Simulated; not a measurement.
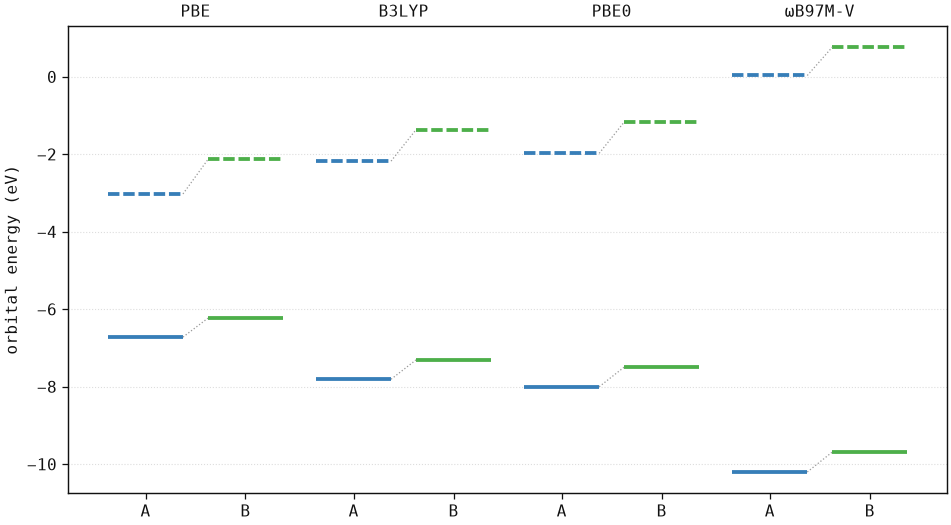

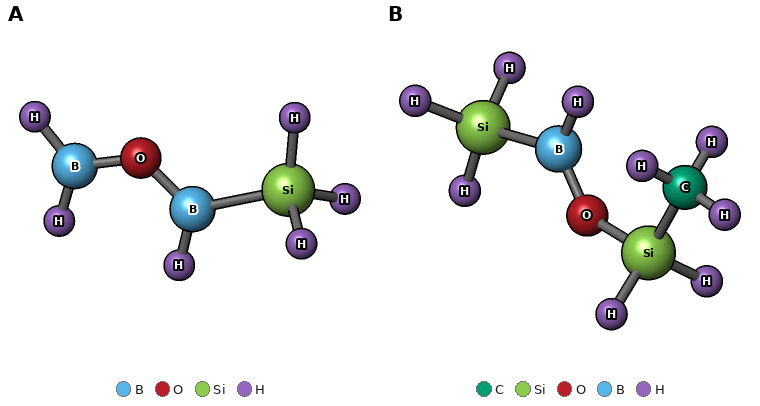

One change: A, B₂SiH₆O (SMILES BOB[SiH3]), becomes B, CH₉BOSi₂ (SMILES C[SiH2]OB[SiH3]). BH₂ on O is replaced by CH₅Si (bound through Si). HOMO (solid) and LUMO (dashed) computed in def2-TZVPP at PBE0-D4/def2-TZVP geometries, both minima by their frequencies, gas phase. Empty levels above zero depend strongly on the basis.

### What does the change do to HOMO and LUMO?

PBE: the HOMO rises by 0.49 eV, the LUMO rises by 0.89 eV, and the separation goes from 3.70 to 4.10 eV. B3LYP: the HOMO rises by 0.50 eV, the LUMO rises by 0.81 eV, and the separation goes from 5.63 to 5.94 eV. PBE0: the HOMO rises by 0.51 eV, the LUMO rises by 0.81 eV, and the separation goes from 6.03 to 6.33 eV. ωB97M-V: the HOMO rises by 0.52 eV, the LUMO rises by 0.73 eV, and the separation goes from 10.24 to 10.45 eV.

### Do the functionals agree on the effect?

They agree on the direction for both levels; the HOMO shift lies between 0.49 and 0.52 eV and the LUMO shift between 0.73 and 0.89 eV, while the separations themselves differ by up to 6.5 eV between functionals.

Caveats: one conformer of each flexible molecule.
